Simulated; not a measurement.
**BClH3 with multiplicity 2: two geometries relaxed**

Aim: relax the geometries before and after the reaction (atom abstraction by a radical), and see whether they are two minima and how far apart in energy. Meant to form: H2–Cl5; to break: B1–H2. The start is a guess near the saddle point, from which both ends are pulled out.

Program: an electronic-structure code. Level of theory: UKS PBE/cc-pVDZ. These are calculated values, not measurements.

## 1. Starting point

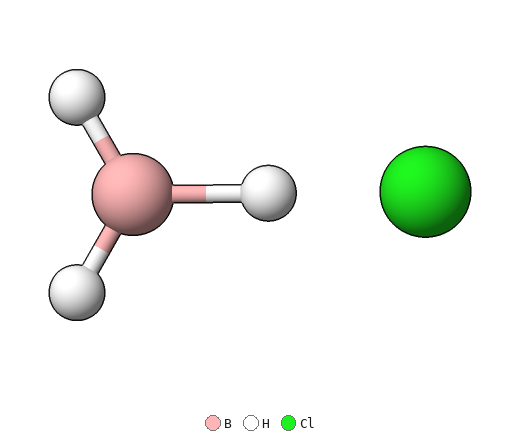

Start, viewed from a chosen angle; boron pink, hydrogen white, chlorine green.

Coordinates:

```xyz
5

B     0.0000    0.0000    0.0000
H     0.0000    0.0000    1.4400
H     1.0305    0.0000   -0.5950
H    -1.0305    0.0000   -0.5950
Cl    0.0000    0.0000    3.1100
```

## 2. Pulling towards end A

Springs on the bonds that form and break draw the guess towards this end; the thresholds are loose.

input.yaml

```yaml
crystal:
  periodic: [false, false, false]
  atoms:
    - { symbol: B, position_ang: [0.0, 0.0, 0.0] }
    - { symbol: H, position_ang: [0.0, 0.0, 1.44] }
    - { symbol: H, position_ang: [1.0305, 0.0, -0.595] }
    - { symbol: H, position_ang: [-1.0305, 0.0, -0.595] }
    - { symbol: Cl, position_ang: [0.0, 0.0, 3.11] }
magnetization:
  spin_polarized: true
  initial_magnetization: 1
basis:
  gaussian: { orbitals: cc-pVDZ }
hamiltonian:
  xc: pbe
relax:
  f_tol: 0.15
  max_steps: 25
  restrain:
    - { distance: [1, 4], at: 2.57, k: 30.0 }
    - { distance: [0, 1], at: 1.19, k: 30.0 }
```

Started as:

```sh
$ dft run input.yaml --threads 1 --pin off --max-ram 2048MiB --backend cpu --events-out ev --progress --plain --runs-dir out
```

What it wrote:

```text
Warning: RAYON_NUM_THREADS=1 ignored (pool sized by the plan → 1); use --threads N
The last accepted step is kept in <dir> (removed where the run ends without a failure and the disk answers)
Engine: dft, aarch64-unknown-linux-gnu
Functional definition: PBE
  parameter kappa = 0.804
  parameter beta = 0.06672455060314922
  exchange = pbe_x(kappa = kappa, mu = beta*pi^2/3)
  correlation = pbe_c(beta = beta)
592 factors; their error is unknown
mean field evaluation 1: about -13237.6678 eV, gradient 9.2e0 eV
mean field evaluation 2: about -13237.9078 eV, gradient 7.5e0 eV
mean field evaluation 4: about -13238.4230 eV, gradient 6.0e-1 eV
mean field evaluation 8: about -13238.3886 eV, gradient 8.9e-2 eV
mean field evaluation 16: about -13235.6343 eV, gradient 1.0e1 eV
mean field evaluation 32: about -13236.6708 eV, gradient 1.7e0 eV
mean field -13238.38866483 eV, -486.5018101305 hartree, gradient 2.7e-5 eV, S^2 0.752574; 6 other end points of the search recorded, 0 dependent functions left out
the calculation of the forces begins
reference -13238.38869289 eV, -486.5018111616 hartree; 13, 12 occupied and 34, 35 virtual orbitals, 592 factors
relax step   1: F+E_penalty+E_count = -13238.38866483 eV  Δ(F+E_penalty+E_count) = +0.000e0 eV  max|allowed force component| = 8.188e-1 eV/Å  E_restraint = 13.08750000 eV  max|allowed force component, restraints' pulls added| = 3.505e1 eV/Å  Δτ_max = 0.0000 Å  (137 SCF iters, accepted)
  distance H 1 - Cl 4 = 1.6700 Å
  distance B 0 - H 1 = 1.4400 Å
these checks for a lower state are left out or cut short: starts, cluster_reference, orbital_swaps, neighbouring_geometries, increment
592 factors; their error is unknown
mean field -13238.36173694 eV, -486.5008205488 hartree, gradient 6.6e-6 eV, S^2 0.751661; 0 other end points of the search recorded, 0 dependent functions left out
the calculation of the forces begins
reference -13238.36176501 eV, -486.5008215801 hartree; 13, 12 occupied and 34, 35 virtual orbitals, 592 factors
relax step   2: F+E_penalty+E_count = -13238.36173694 eV  Δ(F+E_penalty+E_count) = +2.693e-2 eV  max|allowed force component| = 4.712e-1 eV/Å  E_restraint = 3.82432107 eV  max|allowed force component, restraints' pulls added| = 1.622e1 eV/Å  Δτ_max = 0.1999 Å  (36 SCF iters, accepted)
  distance H 1 - Cl 4 = 2.0680 Å
  distance B 0 - H 1 = 1.2444 Å
these checks for a lower state are left out or cut short: starts, cluster_reference, orbital_swaps, neighbouring_geometries, increment
592 factors; their error is unknown
mean field evaluation 64: about -13238.0972 eV, gradient 3.0e0 eV
mean field -13238.16773656 eV, -486.4936911664 hartree, gradient 6.8e-6 eV, S^2 0.751464; 0 other end points of the search recorded, 0 dependent functions left out
the calculation of the forces begins
reference -13238.16776507 eV, -486.4936922139 hartree; 13, 12 occupied and 34, 35 virtual orbitals, 592 factors
relax step   3: F+E_penalty+E_count = -13238.16773656 eV  Δ(F+E_penalty+E_count) = +1.940e-1 eV  max|allowed force component| = 2.303e0 eV/Å  E_restraint = 0.47733240 eV  max|allowed force component, restraints' pulls added| = 4.953e0 eV/Å  Δτ_max = 0.1948 Å  (39 SCF iters, accepted)
  distance H 1 - Cl 4 = 2.3955 Å
  distance B 0 - H 1 = 1.1528 Å
these checks for a lower state are left out or cut short: starts, cluster_reference, orbital_swaps, neighbouring_geometries, increment
592 factors; their error is unknown
mean field -13237.77729603 eV, -486.4793427412 hartree, gradient 5.7e-6 eV, S^2 0.751462; 0 other end points of the search recorded, 0 dependent functions left out
the calculation of the forces begins
reference -13237.77732451 eV, -486.4793437878 hartree; 13, 12 occupied and 34, 35 virtual orbitals, 592 factors
relax step   4: F+E_penalty+E_count = -13237.77729603 eV  Δ(F+E_penalty+E_count) = +3.904e-1 eV  max|allowed force component| = 1.329e0 eV/Å  E_restraint = 0.03813216 eV  max|allowed force component, restraints' pulls added| = 2.838e0 eV/Å  Δτ_max = 0.2000 Å  (39 SCF iters, accepted)
  distance H 1 - Cl 4 = 2.5666 Å
  distance B 0 - H 1 = 1.2403 Å
these checks for a lower state are left out or cut short: starts, cluster_reference, orbital_swaps, neighbouring_geometries, increment
592 factors; their error is unknown
mean field evaluation 96: about -13238.1719 eV, gradient 1.4e-5 eV
mean field -13238.17188986 eV, -486.4938437973 hartree, gradient 6.0e-6 eV, S^2 0.751455; 0 other end points of the search recorded, 0 dependent functions left out
the calculation of the forces begins
reference -13238.17191883 eV, -486.4938448617 hartree; 13, 12 occupied and 34, 35 virtual orbitals, 592 factors
relax step   5: F+E_penalty+E_count = -13238.17188986 eV  Δ(F+E_penalty+E_count) = -3.946e-1 eV  max|allowed force component| = 1.070e0 eV/Å  E_restraint = 0.00879085 eV  max|allowed force component, restraints' pulls added| = 7.642e-1 eV/Å  Δτ_max = 0.1952 Å  (54 SCF iters, accepted)
  distance H 1 - Cl 4 = 2.5480 Å
  distance B 0 - H 1 = 1.2002 Å
these checks for a lower state are left out or cut short: starts, cluster_reference, orbital_swaps, neighbouring_geometries, increment
592 factors; their error is unknown
mean field -13238.19731859 eV, -486.4947782858 hartree, gradient 6.5e-6 eV, S^2 0.751462; 0 other end points of the search recorded, 0 dependent functions left out
the calculation of the forces begins
reference -13238.19734749 eV, -486.4947793479 hartree; 13, 12 occupied and 34, 35 virtual orbitals, 592 factors
relax step   6: F+E_penalty+E_count = -13238.19731859 eV  Δ(F+E_penalty+E_count) = -2.543e-2 eV  max|allowed force component| = 7.768e-1 eV/Å  E_restraint = 0.00440095 eV  max|allowed force component, restraints' pulls added| = 9.863e-2 eV/Å  Δτ_max = 0.0434 Å  (40 SCF iters, accepted)
  distance H 1 - Cl 4 = 2.5613 Å
  distance B 0 - H 1 = 1.2048 Å
592 factors; their error is unknown
mean field evaluation 128: about -13236.8976 eV, gradient 1.1e1 eV
mean field evaluation 160: about -13234.1714 eV, gradient 9.0e0 eV
mean field evaluation 192: about -13238.1412 eV, gradient 2.3e-1 eV
mean field -13238.19731859 eV, -486.4947782858 hartree, gradient 6.6e-6 eV, S^2 0.751462; 11 other end points of the search recorded, 0 dependent functions left out
the calculation of the forces begins
reference -13238.19734749 eV, -486.4947793479 hartree; 13, 12 occupied and 34, 35 virtual orbitals, 592 factors
Total energy: -13238.19734749 eV, -486.4947793479 hartree
Atom 0 at     0.000000    -0.000000    -0.090942 Å, force    -0.000000     0.000000    -0.541628 eV/Å
Atom 1 at     0.000000     0.000000     1.113825 Å, force     0.000000     0.000000     0.776764 eV/Å
Atom 2 at     1.065924     0.000000    -0.669014 Å, force    -0.014886    -0.000000     0.011522 eV/Å
Atom 3 at    -1.065924     0.000000    -0.669014 Å, force     0.014886    -0.000000     0.011522 eV/Å
Atom 4 at    -0.000000     0.000000     3.675145 Å, force     0.000000    -0.000000    -0.258180 eV/Å
Dipole moment:    -0.000000     0.000000    -0.294287 e Å
```

It took 16 s on 1 thread of Arm Neoverse V2, shared host; peak memory 0.12 GiB.

The steps of the relaxation:

```
step  energy from step 1 (eV)  largest force component (eV/Å)
   1                   0.0000                          0.8188
   2                   0.0269                          0.4712
   3                   0.2209                          2.3031
   4                   0.6114                          1.3289
   5                   0.2168                          1.0695
   6                   0.1913                          0.7768
```

Step 1 is the start. Energies and forces in the table leave out the springs, which the log lists apart; the run stops on the force with the springs' pull added.

After: Bond lengths: B1–H2 1.205 Å, B1–H3 1.213 Å, B1–H4 1.213 Å. Angles: H2–B1–H3 118.5°, H2–B1–H4 118.5°, H3–B1–H4 123.1°.

Pairs that crossed the distance rule for bonds on the way: came closer B1–H2.

## 3. Relaxing end A

It starts where the restrained run ended.

input.yaml

```yaml
crystal:
  periodic: [false, false, false]
  atoms:
    - { symbol: B, position_ang: [0.0, 0.0, -0.090942] }
    - { symbol: H, position_ang: [0.0, 0.0, 1.113825] }
    - { symbol: H, position_ang: [1.065924, 0.0, -0.669014] }
    - { symbol: H, position_ang: [-1.065924, 0.0, -0.669014] }
    - { symbol: Cl, position_ang: [0.0, 0.0, 3.675145] }
magnetization:
  spin_polarized: true
  initial_magnetization: 1
basis:
  gaussian: { orbitals: cc-pVDZ }
hamiltonian:
  xc: pbe
relax:
  f_tol: 0.03
  max_steps: 50
output:
  orbitals: {}
```

Started as:

```sh
$ dft run input.yaml --threads 1 --pin off --max-ram 2048MiB --backend cpu --events-out ev --progress --plain --runs-dir out
```

What it wrote:

```text
Warning: RAYON_NUM_THREADS=1 ignored (pool sized by the plan → 1); use --threads N
[... 7 set-up lines as earlier in the session ...]
592 factors; their error is unknown
mean field evaluation 1: about -13236.8976 eV, gradient 1.1e1 eV
mean field evaluation 2: about -13230.9848 eV, gradient 2.2e1 eV
mean field evaluation 4: about -13237.9529 eV, gradient 2.7e0 eV
mean field evaluation 8: about -13238.2011 eV, gradient 1.7e0 eV
mean field evaluation 16: about -13238.1973 eV, gradient 1.3e-5 eV
mean field evaluation 32: about -13231.8851 eV, gradient 1.6e1 eV
mean field evaluation 64: about -13238.0075 eV, gradient 6.4e-1 eV
mean field -13238.19731877 eV, -486.4947782923 hartree, gradient 6.6e-6 eV, S^2 0.751462; 10 other end points of the search recorded, 0 dependent functions left out
the calculation of the forces begins
reference -13238.19734767 eV, -486.4947793544 hartree; 13, 12 occupied and 34, 35 virtual orbitals, 592 factors
relax step   1: F+E_penalty+E_count = -13238.19731877 eV  Δ(F+E_penalty+E_count) = +0.000e0 eV  max|allowed force component| = 7.768e-1 eV/Å  Δτ_max = 0.0000 Å  (279 SCF iters, accepted)
these checks for a lower state are left out or cut short: starts, cluster_reference, orbital_swaps, neighbouring_geometries, increment
592 factors; their error is unknown
mean field evaluation 96: about -13238.2618 eV, gradient 4.9e-1 eV
mean field -13238.23110278 eV, -486.4960198320 hartree, gradient 9.7e-6 eV, S^2 0.751473; 0 other end points of the search recorded, 0 dependent functions left out
the calculation of the forces begins
reference -13238.23113153 eV, -486.4960208884 hartree; 13, 12 occupied and 34, 35 virtual orbitals, 592 factors
relax step   2: F+E_penalty+E_count = -13238.23110278 eV  Δ(F+E_penalty+E_count) = -3.378e-2 eV  max|allowed force component| = 5.046e-1 eV/Å  Δτ_max = 0.0708 Å  (35 SCF iters, accepted)
these checks for a lower state are left out or cut short: starts, cluster_reference, orbital_swaps, neighbouring_geometries, increment
592 factors; their error is unknown
mean field -13238.32437187 eV, -486.4994474078 hartree, gradient 9.2e-6 eV, S^2 0.751606; 0 other end points of the search recorded, 0 dependent functions left out
the calculation of the forces begins
reference -13238.32440011 eV, -486.4994484454 hartree; 13, 12 occupied and 34, 35 virtual orbitals, 592 factors
relax step   3: F+E_penalty+E_count = -13238.32437187 eV  Δ(F+E_penalty+E_count) = -9.327e-2 eV  max|allowed force component| = 4.126e-1 eV/Å  Δτ_max = 0.1951 Å  (31 SCF iters, accepted)
these checks for a lower state are left out or cut short: starts, cluster_reference, orbital_swaps, neighbouring_geometries, increment
592 factors; their error is unknown
mean field -13238.42542219 eV, -486.5031609384 hartree, gradient 1.8e-5 eV, S^2 0.751907; 0 other end points of the search recorded, 0 dependent functions left out
the calculation of the forces begins
reference -13238.42545014 eV, -486.5031619654 hartree; 13, 12 occupied and 34, 35 virtual orbitals, 592 factors
relax step   4: F+E_penalty+E_count = -13238.42542219 eV  Δ(F+E_penalty+E_count) = -1.011e-1 eV  max|allowed force component| = 4.611e-1 eV/Å  Δτ_max = 0.1920 Å  (30 SCF iters, accepted)
these checks for a lower state are left out or cut short: starts, cluster_reference, orbital_swaps, neighbouring_geometries, increment
592 factors; their error is unknown
mean field evaluation 128: about -13238.4945 eV, gradient 2.2e-5 eV
mean field -13238.49453659 eV, -486.5057008458 hartree, gradient 2.2e-5 eV, S^2 0.752154; 0 other end points of the search recorded, 0 dependent functions left out
the calculation of the forces begins
reference -13238.49456440 eV, -486.5057018677 hartree; 13, 12 occupied and 34, 35 virtual orbitals, 592 factors
relax step   5: F+E_penalty+E_count = -13238.49453659 eV  Δ(F+E_penalty+E_count) = -6.911e-2 eV  max|allowed force component| = 2.106e-1 eV/Å  Δτ_max = 0.1973 Å  (32 SCF iters, accepted)
these checks for a lower state are left out or cut short: starts, cluster_reference, orbital_swaps, neighbouring_geometries, increment
592 factors; their error is unknown
mean field -13238.50927136 eV, -486.5062423387 hartree, gradient 2.7e-5 eV, S^2 0.752081; 0 other end points of the search recorded, 0 dependent functions left out
the calculation of the forces begins
reference -13238.50929905 eV, -486.5062433562 hartree; 13, 12 occupied and 34, 35 virtual orbitals, 592 factors
relax step   6: F+E_penalty+E_count = -13238.50927136 eV  Δ(F+E_penalty+E_count) = -1.473e-2 eV  max|allowed force component| = 1.797e-1 eV/Å  Δτ_max = 0.0389 Å  (27 SCF iters, accepted)
these checks for a lower state are left out or cut short: starts, cluster_reference, orbital_swaps, neighbouring_geometries, increment
592 factors; their error is unknown
mean field -13238.51019492 eV, -486.5062762788 hartree, gradient 7.9e-6 eV, S^2 0.752093; 0 other end points of the search recorded, 0 dependent functions left out
the calculation of the forces begins
reference -13238.51022258 eV, -486.5062772953 hartree; 13, 12 occupied and 34, 35 virtual orbitals, 592 factors
relax step   7: F+E_penalty+E_count = -13238.51019492 eV  Δ(F+E_penalty+E_count) = -9.236e-4 eV  max|allowed force component| = 2.390e-2 eV/Å  Δτ_max = 0.0077 Å  (25 SCF iters, accepted)
592 factors; their error is unknown
mean field evaluation 160: about -13238.5102 eV, gradient 1.8e-5 eV
mean field -13238.51019492 eV, -486.5062762788 hartree, gradient 7.7e-6 eV, S^2 0.752093; 4 other end points of the search recorded, 0 dependent functions left out
the calculation of the forces begins
reference -13238.51022258 eV, -486.5062772953 hartree; 13, 12 occupied and 34, 35 virtual orbitals, 592 factors
Total energy: -13238.51022258 eV, -486.5062772953 hartree
Atom 0 at    -0.000000     0.000000     0.015791 Å, force    -0.000000    -0.000000    -0.002252 eV/Å
Atom 1 at    -0.000000     0.000000     1.343438 Å, force     0.000000     0.000000     0.018895 eV/Å
Atom 2 at     1.091886    -0.000000    -0.499666 Å, force     0.023898    -0.000000    -0.009230 eV/Å
Atom 3 at    -1.091886    -0.000000    -0.499666 Å, force    -0.023898    -0.000000    -0.009230 eV/Å
Atom 4 at     0.000000    -0.000000     3.000103 Å, force     0.000000    -0.000000     0.001817 eV/Å
Dipole moment:     0.000000    -0.000000    -0.576977 e Å
```

Wall time 15 s (1 thread of Arm Neoverse V2, shared host); peak memory 0.12 GiB.

Step by step:

```
step  energy from step 1 (eV)  largest force component (eV/Å)
   1                   0.0000                          0.7768
   2                  -0.0338                          0.5046
   3                  -0.1271                          0.4126
   4                  -0.2281                          0.4611
   5                  -0.2972                          0.2106
   6                  -0.3120                          0.1797
   7                  -0.3129                          0.0239
```

Step 1 is the start.

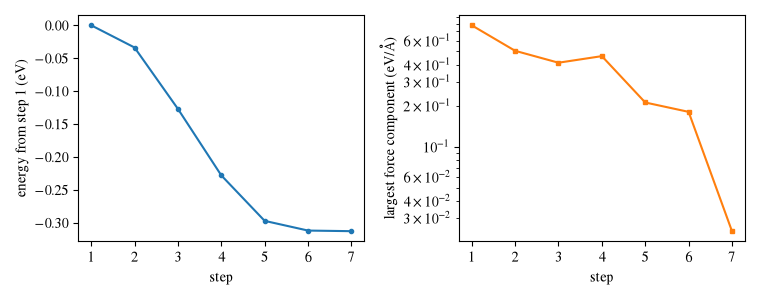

Energy and largest force along the relaxation.

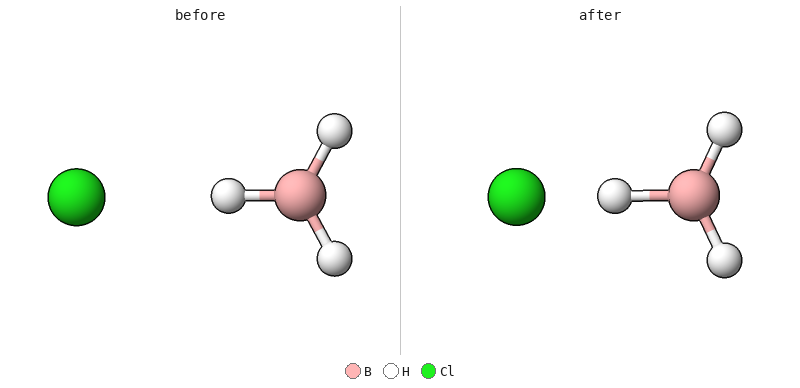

The structure before (left) and after (right), drawn at the same scale.

After: Bond lengths: B1–H2 1.328 Å, B1–H3 1.207 Å, B1–H4 1.207 Å. Angles: H2–B1–H3 115.3°, H2–B1–H4 115.3°, H3–B1–H4 129.5°.

(Continued in part 2 of 2.)
